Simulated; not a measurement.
Single-point calculation, with input and output: CoBrF3 (part 1 of 3)

CoBrF3 (5 atoms in the cell), computed with DFT, PBE, plane waves, PAW, spin-polarised.

The structure was made by a generator, so it may or may not be a known phase. Figures and captions count atoms from 1; the log counts them from 0 in places.

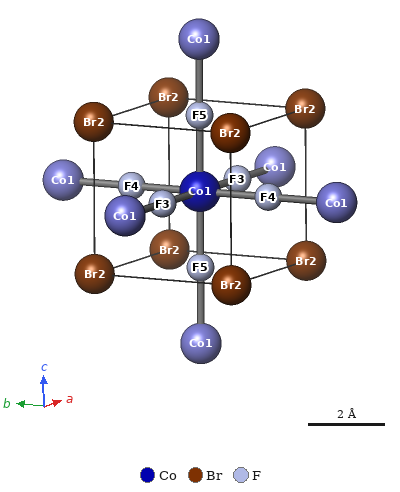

Figure 1. The input geometry (ball-and-stick view of the cell of the calculation, seen at an oblique angle; neighbours outside the cell are drawn fainter; atoms are numbered from 1 in the order of the input). An atom can appear more than once, as a periodic image.

**Key numbers**

```json
{"quantity": "outcome", "value": "converged"}
{"quantity": "space group (tolerance 0.01 Å)", "value": "R-3m (166)"}
{"quantity": "electrons treated", "value": "45"}
{"quantity": "free energy", "value": "−10330.8322 eV"}
{"quantity": "Fermi energy", "value": "5.044 eV"}
{"quantity": "gap on the k-point mesh", "value": "none (metallic)"}
{"quantity": "net moment of the cell", "value": "5.00 μB"}
{"quantity": "integrated absolute moment", "value": "5.02 μB"}
{"quantity": "pressure", "value": "0.00 GPa"}
{"quantity": "largest force (length of the vector)", "value": "under 0.001 eV/Å"}
{"quantity": "hardware", "value": "1 thread of AMD EPYC (Zen 3), 24 GiB of memory available, shared host"}
{"quantity": "wall time", "value": "3 min"}
{"quantity": "peak memory", "value": "1.1 GiB"}
```

**Notes**

Settings chosen away from the usual ones: scf.occupations.width removed; scf.occupations.method set to tetrahedron (from gaussian); scf.occupations.method set to fermi_dirac (from tetrahedron); scf.occupations.width set to 0.025.

**Input file**
```yaml
crystal:
  lattice:
    - [2.9221511747, 1.6871047673, 2.3397532448]
    - [-2.9221511747, 1.6871047673, 2.3397532448]
    - [0.0, -3.3742095346, 2.3397532448]
  atoms:
    - { symbol: Co, position: [0.5, 0.5, 0.5], spin: 3.11 }
    - { symbol: Br, position: [0.0, 0.0, 0.0], spin: 1.13 }
    - { symbol: F, position: [0.0, 0.5, 0.5], spin: 0.29 }
    - { symbol: F, position: [0.5, 0.0, 0.5], spin: 0.29 }
    - { symbol: F, position: [0.5, 0.5, 0.0], spin: 0.29 }
basis:
  ecutwfc: 420
kpoints:
  mp_grid: { grid: [12, 12, 12] }
hamiltonian:
  xc: pbe
scf:
  occupations: { method: fermi_dirac, width: 0.025 }
output:
  forces: true
  eigenvalues: true
  stress: true
magnetization:
  spin_polarized: true
```

Launch command:
```bash
dft run input.yaml --threads 1 --pin off --max-ram 2560MiB --backend cpu --events-out ev --progress --plain --runs-dir out
```

**The program's output**
```
Warning: where an SCF of this run starts from atoms to list the orders of its open shells, Co (site 0, from 0) starts with 3.00 μB on its 3d shell, in the place of the 3.11 μB that the deck gives it: its open shells can hold no more by Hund's first rule. To start from spheres of the given moment, type scf.initial_density.shell_occupations: []
Warning: where an SCF of this run starts from atoms to list the orders of its open shells, Br (site 1, from 0) starts with 1.00 μB on its 4p shell, in the place of the 1.13 μB that the deck gives it: its open shells can hold no more by Hund's first rule. To start from spheres of the given moment, type scf.initial_density.shell_occupations: []
Engine: dft, x86_64-unknown-linux-gnu
Pseudopotentials: kind: paw
Pseudopotential: Co, paw, valence charge 17, recommended cutoff 420 eV (normal), Co.paw
Pseudopotential: Br, paw, valence charge 7, recommended cutoff 420 eV (normal), Br.paw
Pseudopotential: F, paw, valence charge 7, recommended cutoff 420 eV (normal), F.paw
Functional definition: PBE
  parameter kappa = 0.804
  parameter beta = 0.06672455060314922
  exchange = pbe_x(kappa = kappa, mu = beta*pi^2/3)
  correlation = pbe_c(beta = beta)
Crystal: 5 atoms, lattice volume = 69.210 Å³
Basis set: ecut = 420 eV, 1357 PW (Γ), exchange–correlation on 60×60×60 points (8 copies of the dense FFT grid, shifted against one another)
Bands: 31, of which v1, the nominal top of the filled ones, is band 23 counted from 1 (22 counted from 0)
Symmetry: 12 space group operations
Space group: R-3m (ITA 166), of the structure as read, at distance tolerance 4.1e-5 Å
Magnetic group: BNS 166.97 (UNI 1327), of the structure as read, at distance tolerance 4.1e-5 Å
k-points: 189 of 1728
Non-local potential: Co, projectors of the file, l = 0: 3, l = 1: 2, l = 2: 3, l = 3: 1
Non-local potential: Br, projectors of the file, l = 0: 2, l = 1: 2, l = 2: 2
Non-local potential: F, projectors of the file, l = 0: 2, l = 1: 2, l = 2: 1
PAW form: soft (Blöchl's): semilocal exchange-correlation on the pseudo side does not see the compensation charge
PAW one-centre angular grid: Co, 590 points (default); XC on 64 Gauss nodes
PAW one-centre angular grid: Br, 110 points (default); XC on 64 Gauss nodes
PAW one-centre angular grid: F, 110 points (default); XC on 64 Gauss nodes
Initial density: superposition of atomic densities (chi_scale 0.1, normalization cell, long waves kept (reshape's long-wave potential 0.07 eV rms))
Starting moments: Σ|m| = 5.11 μB on 5 of 5 sites
Initial wavefunctions: pseudopotential atomic-orbital guess
Functional: x = pbe(κ = 0.804, μ = 0.2195149727645171), c = pbe(β = 0.06672455060314922)
```
